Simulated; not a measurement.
Run report: ZrCl3F2, molecular dynamics (part 1 of 3)

ZrCl3F2, multiplicity 2, computed with UKS PBE-D4/def2-SVP.

It belongs to a series of runs on one base structure; here: dynamics from the highest image of the converged band. Figures and captions count atoms from 1; the log counts them from 0 in places.

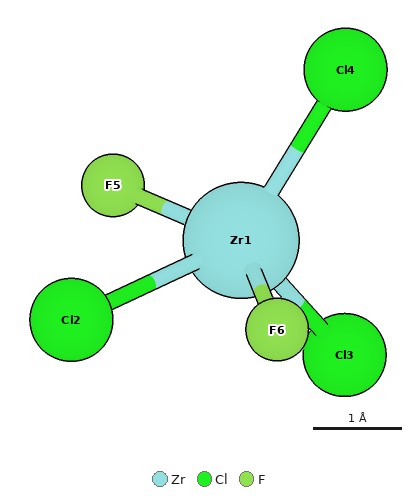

The input geometry (ball-and-stick view, seen at a tilt; atoms are numbered from 1 in the order of the input). Sticks mark near contacts. Bond lengths as drawn: Cl–Zr 2.34 to 2.64 Å and F–Zr 1.91 to 2.02 Å.

### Results in brief

- outcome: finished
- mean temperature over the second half: 58 K
- trajectory: 200 steps, 100 fs
- ensemble: nve
- temperature in the input: 300.0 K
- time step: 0.5 fs
- potential energy (last step): −44253.8852 eV
- mean-field energy (last step): −44253.6713 eV
- ⟨S²⟩ (last step): 0.752
- largest force (length of the vector) (last step): 0.362 eV/Å
- hardware: 4 threads of Arm Neoverse V1, 24 GiB of memory available, shared host
- wall time: 10 min (CPU time 39 min)
- peak memory: 0.25 GiB

So short a trajectory is not equilibrated.

### Input file
```yaml
crystal:
  periodic: [false, false, false]
  atoms:
    - { symbol: Zr, position_ang: [0.057174, 0.152968, 0.611201] }
    - { symbol: Cl, position_ang: [-0.532311, -1.486229, 2.589032] }
    - { symbol: Cl, position_ang: [2.190451, 0.338809, -0.340474] }
    - { symbol: Cl, position_ang: [-1.225432, 2.030154, 0.043594] }
    - { symbol: F, position_ang: [-0.747071, -1.237762, -0.418144] }
    - { symbol: F, position_ang: [0.514088, 0.64266, 2.517089] }
magnetization:
  spin_polarized: true
  initial_magnetization: 1
basis:
  gaussian: { orbitals: def2-SVP }
hamiltonian:
  xc: pbe
  dispersion: d4
md:
  timestep: 0.5
  n_steps: 200
  ensemble: nve
  temperature: 300.0
  initial_velocities: maxwell_boltzmann
  seed: 10133
```

Launch command:
```bash
dft run input.yaml --threads 4 --pin off --max-ram 5120MiB --backend cpu --events-out ev --progress --plain --runs-dir out
```

### What the program printed
```
Engine: dft, aarch64-unknown-linux-gnu
Functional definition: PBE
  parameter kappa = 0.804
  parameter beta = 0.06672455060314922
  exchange = pbe_x(kappa = kappa, mu = beta*pi^2/3)
  correlation = pbe_c(beta = beta)
1159 factors; their error is unknown
mean field evaluation 1: about -44249.2935 eV, gradient 3.6e1 eV
mean field evaluation 2: about -44179.8683 eV, gradient 1.4e2 eV
mean field evaluation 4: about -44251.1490 eV, gradient 2.1e1 eV
mean field evaluation 8: about -44253.8029 eV, gradient 1.8e0 eV
mean field evaluation 16: about -44253.7602 eV, gradient 1.1e-3 eV
mean field evaluation 32: about -44253.5535 eV, gradient 1.9e0 eV
mean field -44253.76021398 eV, -1626.2956915877 hartree, gradient 3.2e-5 eV, S^2 0.751985; 8 other end points of the search recorded, 0 dependent functions left out
the calculation of the forces begins
reference -44253.76029646 eV, -1626.2956946187 hartree; 41, 40 occupied and 72, 73 virtual orbitals, 1159 factors
md step     0: t =     0.00 fs  T =   300.0 K  F+E_penalty+E_count = -44253.97412540 eV  E_kin = 0.155112 eV  conserved = -44253.81901340 eV  (147 SCF iters)
these checks for a lower state are left out or cut short: starts, cluster_reference, orbital_swaps, neighbouring_geometries, increment
1159 factors; their error is unknown
mean field evaluation 64: about -44253.7602 eV, gradient 2.0e-5 eV
mean field -44253.76017189 eV, -1626.2956900410 hartree, gradient 2.0e-5 eV, S^2 0.751982; 0 other end points of the search recorded, 0 dependent functions left out
the calculation of the forces begins
reference -44253.76025436 eV, -1626.2956930717 hartree; 41, 40 occupied and 72, 73 virtual orbitals, 1159 factors
md step     1: t =     0.50 fs  T =   299.9 K  F+E_penalty+E_count = -44253.97408805 eV  E_kin = 0.155075 eV  conserved = -44253.81901339 eV  (34 SCF iters)
[... from here on the SCF iterations and repeated set-up lines of each step are left out, up to the last step ...]
md step     2: t =     1.00 fs  T =   299.7 K  F+E_penalty+E_count = -44253.97397639 eV  E_kin = 0.154963 eV  conserved = -44253.81901335 eV  (33 SCF iters)
md step     3: t =     1.50 fs  T =   299.4 K  F+E_penalty+E_count = -44253.97379067 eV  E_kin = 0.154778 eV  conserved = -44253.81901300 eV  (34 SCF iters)
md step     4: t =     2.00 fs  T =   298.9 K  F+E_penalty+E_count = -44253.97353243 eV  E_kin = 0.154519 eV  conserved = -44253.81901305 eV  (34 SCF iters)
md step     5: t =     2.50 fs  T =   298.2 K  F+E_penalty+E_count = -44253.97320231 eV  E_kin = 0.154189 eV  conserved = -44253.81901300 eV  (34 SCF iters)
md step     6: t =     3.00 fs  T =   297.4 K  F+E_penalty+E_count = -44253.97280181 eV  E_kin = 0.153789 eV  conserved = -44253.81901288 eV  (34 SCF iters)
md step     7: t =     3.50 fs  T =   296.5 K  F+E_penalty+E_count = -44253.97233272 eV  E_kin = 0.153320 eV  conserved = -44253.81901274 eV  (34 SCF iters)
md step     8: t =     4.00 fs  T =   295.5 K  F+E_penalty+E_count = -44253.97179706 eV  E_kin = 0.152784 eV  conserved = -44253.81901259 eV  (34 SCF iters)
md step     9: t =     4.50 fs  T =   294.3 K  F+E_penalty+E_count = -44253.97119712 eV  E_kin = 0.152185 eV  conserved = -44253.81901242 eV  (34 SCF iters)
md step    10: t =     5.00 fs  T =   293.1 K  F+E_penalty+E_count = -44253.97053543 eV  E_kin = 0.151523 eV  conserved = -44253.81901224 eV  (34 SCF iters)
md step    11: t =     5.50 fs  T =   291.7 K  F+E_penalty+E_count = -44253.96981474 eV  E_kin = 0.150803 eV  conserved = -44253.81901205 eV  (34 SCF iters)
md step    12: t =     6.00 fs  T =   290.2 K  F+E_penalty+E_count = -44253.96903799 eV  E_kin = 0.150026 eV  conserved = -44253.81901185 eV  (35 SCF iters)
md step    13: t =     6.50 fs  T =   288.6 K  F+E_penalty+E_count = -44253.96820828 eV  E_kin = 0.149197 eV  conserved = -44253.81901164 eV  (34 SCF iters)
md step    14: t =     7.00 fs  T =   286.9 K  F+E_penalty+E_count = -44253.96732888 eV  E_kin = 0.148317 eV  conserved = -44253.81901142 eV  (35 SCF iters)
md step    15: t =     7.50 fs  T =   285.1 K  F+E_penalty+E_count = -44253.96640300 eV  E_kin = 0.147392 eV  conserved = -44253.81901106 eV  (35 SCF iters)
md step    16: t =     8.00 fs  T =   283.2 K  F+E_penalty+E_count = -44253.96543439 eV  E_kin = 0.146424 eV  conserved = -44253.81901084 eV  (35 SCF iters)
md step    17: t =     8.50 fs  T =   281.2 K  F+E_penalty+E_count = -44253.96442640 eV  E_kin = 0.145416 eV  conserved = -44253.81901062 eV  (35 SCF iters)
md step    18: t =     9.00 fs  T =   279.2 K  F+E_penalty+E_count = -44253.96338258 eV  E_kin = 0.144372 eV  conserved = -44253.81901039 eV  (35 SCF iters)
md step    19: t =     9.50 fs  T =   277.1 K  F+E_penalty+E_count = -44253.96230644 eV  E_kin = 0.143296 eV  conserved = -44253.81901017 eV  (35 SCF iters)
md step    20: t =    10.00 fs  T =   275.0 K  F+E_penalty+E_count = -44253.96120148 eV  E_kin = 0.142192 eV  conserved = -44253.81900995 eV  (35 SCF iters)
md step    21: t =    10.50 fs  T =   272.8 K  F+E_penalty+E_count = -44253.96007112 eV  E_kin = 0.141061 eV  conserved = -44253.81900973 eV  (35 SCF iters)
md step    22: t =    11.00 fs  T =   270.6 K  F+E_penalty+E_count = -44253.95891871 eV  E_kin = 0.139909 eV  conserved = -44253.81900952 eV  (35 SCF iters)
md step    23: t =    11.50 fs  T =   268.3 K  F+E_penalty+E_count = -44253.95774746 eV  E_kin = 0.138738 eV  conserved = -44253.81900932 eV  (35 SCF iters)
md step    24: t =    12.00 fs  T =   266.0 K  F+E_penalty+E_count = -44253.95656045 eV  E_kin = 0.137551 eV  conserved = -44253.81900913 eV  (35 SCF iters)
md step    25: t =    12.50 fs  T =   263.7 K  F+E_penalty+E_count = -44253.95536060 eV  E_kin = 0.136352 eV  conserved = -44253.81900896 eV  (35 SCF iters)
md step    26: t =    13.00 fs  T =   261.4 K  F+E_penalty+E_count = -44253.95415063 eV  E_kin = 0.135142 eV  conserved = -44253.81900879 eV  (35 SCF iters)
md step    27: t =    13.50 fs  T =   259.0 K  F+E_penalty+E_count = -44253.95293308 eV  E_kin = 0.133924 eV  conserved = -44253.81900864 eV  (36 SCF iters)
md step    28: t =    14.00 fs  T =   256.7 K  F+E_penalty+E_count = -44253.95171026 eV  E_kin = 0.132702 eV  conserved = -44253.81900850 eV  (35 SCF iters)
md step    29: t =    14.50 fs  T =   254.3 K  F+E_penalty+E_count = -44253.95048425 eV  E_kin = 0.131476 eV  conserved = -44253.81900838 eV  (36 SCF iters)
md step    30: t =    15.00 fs  T =   251.9 K  F+E_penalty+E_count = -44253.94925688 eV  E_kin = 0.130249 eV  conserved = -44253.81900827 eV  (35 SCF iters)
md step    31: t =    15.50 fs  T =   249.5 K  F+E_penalty+E_count = -44253.94802976 eV  E_kin = 0.129022 eV  conserved = -44253.81900819 eV  (35 SCF iters)
md step    32: t =    16.00 fs  T =   247.2 K  F+E_penalty+E_count = -44253.94680422 eV  E_kin = 0.127796 eV  conserved = -44253.81900811 eV  (36 SCF iters)
md step    33: t =    16.50 fs  T =   244.8 K  F+E_penalty+E_count = -44253.94558137 eV  E_kin = 0.126573 eV  conserved = -44253.81900806 eV  (36 SCF iters)
md step    34: t =    17.00 fs  T =   242.4 K  F+E_penalty+E_count = -44253.94436214 eV  E_kin = 0.125354 eV  conserved = -44253.81900812 eV  (35 SCF iters)
md step    35: t =    17.50 fs  T =   240.1 K  F+E_penalty+E_count = -44253.94314692 eV  E_kin = 0.124139 eV  conserved = -44253.81900810 eV  (36 SCF iters)
md step    36: t =    18.00 fs  T =   237.8 K  F+E_penalty+E_count = -44253.94193617 eV  E_kin = 0.122928 eV  conserved = -44253.81900809 eV  (36 SCF iters)
md step    37: t =    18.50 fs  T =   235.4 K  F+E_penalty+E_count = -44253.94073012 eV  E_kin = 0.121722 eV  conserved = -44253.81900818 eV  (36 SCF iters)
md step    38: t =    19.00 fs  T =   233.1 K  F+E_penalty+E_count = -44253.93952850 eV  E_kin = 0.120520 eV  conserved = -44253.81900821 eV  (36 SCF iters)
md step    39: t =    19.50 fs  T =   230.8 K  F+E_penalty+E_count = -44253.93833110 eV  E_kin = 0.119323 eV  conserved = -44253.81900824 eV  (36 SCF iters)
md step    40: t =    20.00 fs  T =   228.5 K  F+E_penalty+E_count = -44253.93713736 eV  E_kin = 0.118129 eV  conserved = -44253.81900818 eV  (35 SCF iters)
md step    41: t =    20.50 fs  T =   226.2 K  F+E_penalty+E_count = -44253.93594682 eV  E_kin = 0.116939 eV  conserved = -44253.81900823 eV  (35 SCF iters)
md step    42: t =    21.00 fs  T =   223.9 K  F+E_penalty+E_count = -44253.93475860 eV  E_kin = 0.115750 eV  conserved = -44253.81900829 eV  (34 SCF iters)
md step    43: t =    21.50 fs  T =   221.6 K  F+E_penalty+E_count = -44253.93357179 eV  E_kin = 0.114563 eV  conserved = -44253.81900835 eV  (35 SCF iters)
md step    44: t =    22.00 fs  T =   219.3 K  F+E_penalty+E_count = -44253.93238538 eV  E_kin = 0.113377 eV  conserved = -44253.81900846 eV  (35 SCF iters)
md step    45: t =    22.50 fs  T =   217.0 K  F+E_penalty+E_count = -44253.93119820 eV  E_kin = 0.112190 eV  conserved = -44253.81900853 eV  (35 SCF iters)
md step    46: t =    23.00 fs  T =   214.7 K  F+E_penalty+E_count = -44253.93000912 eV  E_kin = 0.111001 eV  conserved = -44253.81900861 eV  (35 SCF iters)
md step    47: t =    23.50 fs  T =   212.4 K  F+E_penalty+E_count = -44253.92881693 eV  E_kin = 0.109808 eV  conserved = -44253.81900868 eV  (36 SCF iters)
md step    48: t =    24.00 fs  T =   210.1 K  F+E_penalty+E_count = -44253.92762040 eV  E_kin = 0.108612 eV  conserved = -44253.81900876 eV  (36 SCF iters)
md step    49: t =    24.50 fs  T =   207.7 K  F+E_penalty+E_count = -44253.92641831 eV  E_kin = 0.107409 eV  conserved = -44253.81900884 eV  (36 SCF iters)
md step    50: t =    25.00 fs  T =   205.4 K  F+E_penalty+E_count = -44253.92520947 eV  E_kin = 0.106201 eV  conserved = -44253.81900892 eV  (36 SCF iters)
md step    51: t =    25.50 fs  T =   203.0 K  F+E_penalty+E_count = -44253.92399270 eV  E_kin = 0.104984 eV  conserved = -44253.81900899 eV  (36 SCF iters)
md step    52: t =    26.00 fs  T =   200.7 K  F+E_penalty+E_count = -44253.92276687 eV  E_kin = 0.103758 eV  conserved = -44253.81900902 eV  (36 SCF iters)
md step    53: t =    26.50 fs  T =   198.3 K  F+E_penalty+E_count = -44253.92153107 eV  E_kin = 0.102522 eV  conserved = -44253.81900907 eV  (36 SCF iters)
md step    54: t =    27.00 fs  T =   195.9 K  F+E_penalty+E_count = -44253.92028433 eV  E_kin = 0.101275 eV  conserved = -44253.81900913 eV  (36 SCF iters)
md step    55: t =    27.50 fs  T =   193.4 K  F+E_penalty+E_count = -44253.91902583 eV  E_kin = 0.100017 eV  conserved = -44253.81900917 eV  (36 SCF iters)
md step    56: t =    28.00 fs  T =   191.0 K  F+E_penalty+E_count = -44253.91775492 eV  E_kin = 0.098746 eV  conserved = -44253.81900925 eV  (36 SCF iters)
md step    57: t =    28.50 fs  T =   188.5 K  F+E_penalty+E_count = -44253.91647096 eV  E_kin = 0.097462 eV  conserved = -44253.81900928 eV  (36 SCF iters)
md step    58: t =    29.00 fs  T =   186.0 K  F+E_penalty+E_count = -44253.91517354 eV  E_kin = 0.096164 eV  conserved = -44253.81900929 eV  (36 SCF iters)
md step    59: t =    29.50 fs  T =   183.5 K  F+E_penalty+E_count = -44253.91386253 eV  E_kin = 0.094853 eV  conserved = -44253.81900945 eV  (36 SCF iters)
md step    60: t =    30.00 fs  T =   180.9 K  F+E_penalty+E_count = -44253.91253748 eV  E_kin = 0.093528 eV  conserved = -44253.81900944 eV  (36 SCF iters)
md step    61: t =    30.50 fs  T =   178.3 K  F+E_penalty+E_count = -44253.91119852 eV  E_kin = 0.092189 eV  conserved = -44253.81900943 eV  (36 SCF iters)
md step    62: t =    31.00 fs  T =   175.7 K  F+E_penalty+E_count = -44253.90984580 eV  E_kin = 0.090836 eV  conserved = -44253.81900942 eV  (36 SCF iters)
md step    63: t =    31.50 fs  T =   173.0 K  F+E_penalty+E_count = -44253.90847957 eV  E_kin = 0.089470 eV  conserved = -44253.81900939 eV  (36 SCF iters)
md step    64: t =    32.00 fs  T =   170.4 K  F+E_penalty+E_count = -44253.90710026 eV  E_kin = 0.088091 eV  conserved = -44253.81900935 eV  (35 SCF iters)
md step    65: t =    32.50 fs  T =   167.7 K  F+E_penalty+E_count = -44253.90570840 eV  E_kin = 0.086699 eV  conserved = -44253.81900931 eV  (35 SCF iters)
md step    66: t =    33.00 fs  T =   165.0 K  F+E_penalty+E_count = -44253.90430463 eV  E_kin = 0.085295 eV  conserved = -44253.81900926 eV  (36 SCF iters)
md step    67: t =    33.50 fs  T =   162.2 K  F+E_penalty+E_count = -44253.90288971 eV  E_kin = 0.083881 eV  conserved = -44253.81900920 eV  (36 SCF iters)
md step    68: t =    34.00 fs  T =   159.5 K  F+E_penalty+E_count = -44253.90146441 eV  E_kin = 0.082455 eV  conserved = -44253.81900900 eV  (36 SCF iters)
md step    69: t =    34.50 fs  T =   156.7 K  F+E_penalty+E_count = -44253.90002992 eV  E_kin = 0.081021 eV  conserved = -44253.81900894 eV  (35 SCF iters)
md step    70: t =    35.00 fs  T =   153.9 K  F+E_penalty+E_count = -44253.89858716 eV  E_kin = 0.079578 eV  conserved = -44253.81900887 eV  (36 SCF iters)
md step    71: t =    35.50 fs  T =   151.1 K  F+E_penalty+E_count = -44253.89713723 eV  E_kin = 0.078128 eV  conserved = -44253.81900880 eV  (36 SCF iters)
md step    72: t =    36.00 fs  T =   148.3 K  F+E_penalty+E_count = -44253.89568126 eV  E_kin = 0.076673 eV  conserved = -44253.81900872 eV  (36 SCF iters)
md step    73: t =    36.50 fs  T =   145.5 K  F+E_penalty+E_count = -44253.89422020 eV  E_kin = 0.075212 eV  conserved = -44253.81900836 eV  (36 SCF iters)
md step    74: t =    37.00 fs  T =   142.6 K  F+E_penalty+E_count = -44253.89275582 eV  E_kin = 0.073748 eV  conserved = -44253.81900828 eV  (36 SCF iters)
md step    75: t =    37.50 fs  T =   139.8 K  F+E_penalty+E_count = -44253.89128909 eV  E_kin = 0.072281 eV  conserved = -44253.81900820 eV  (36 SCF iters)
md step    76: t =    38.00 fs  T =   137.0 K  F+E_penalty+E_count = -44253.88982127 eV  E_kin = 0.070813 eV  conserved = -44253.81900811 eV  (35 SCF iters)
md step    77: t =    38.50 fs  T =   134.1 K  F+E_penalty+E_count = -44253.88835361 eV  E_kin = 0.069346 eV  conserved = -44253.81900803 eV  (36 SCF iters)
md step    78: t =    39.00 fs  T =   131.3 K  F+E_penalty+E_count = -44253.88688735 eV  E_kin = 0.067879 eV  conserved = -44253.81900796 eV  (35 SCF iters)
md step    79: t =    39.50 fs  T =   128.5 K  F+E_penalty+E_count = -44253.88542370 eV  E_kin = 0.066416 eV  conserved = -44253.81900788 eV  (35 SCF iters)
md step    80: t =    40.00 fs  T =   125.6 K  F+E_penalty+E_count = -44253.88396387 eV  E_kin = 0.064956 eV  conserved = -44253.81900780 eV  (170 SCF iters)
md step    81: t =    40.50 fs  T =   122.8 K  F+E_penalty+E_count = -44253.88250900 eV  E_kin = 0.063501 eV  conserved = -44253.81900773 eV  (35 SCF iters)
md step    82: t =    41.00 fs  T =   120.0 K  F+E_penalty+E_count = -44253.88106021 eV  E_kin = 0.062053 eV  conserved = -44253.81900766 eV  (35 SCF iters)
md step    83: t =    41.50 fs  T =   117.2 K  F+E_penalty+E_count = -44253.87961859 eV  E_kin = 0.060611 eV  conserved = -44253.81900759 eV  (36 SCF iters)
md step    84: t =    42.00 fs  T =   114.5 K  F+E_penalty+E_count = -44253.87818515 eV  E_kin = 0.059178 eV  conserved = -44253.81900753 eV  (36 SCF iters)
md step    85: t =    42.50 fs  T =   111.7 K  F+E_penalty+E_count = -44253.87676088 eV  E_kin = 0.057753 eV  conserved = -44253.81900746 eV  (36 SCF iters)
md step    86: t =    43.00 fs  T =   109.0 K  F+E_penalty+E_count = -44253.87534671 eV  E_kin = 0.056339 eV  conserved = -44253.81900740 eV  (35 SCF iters)
```
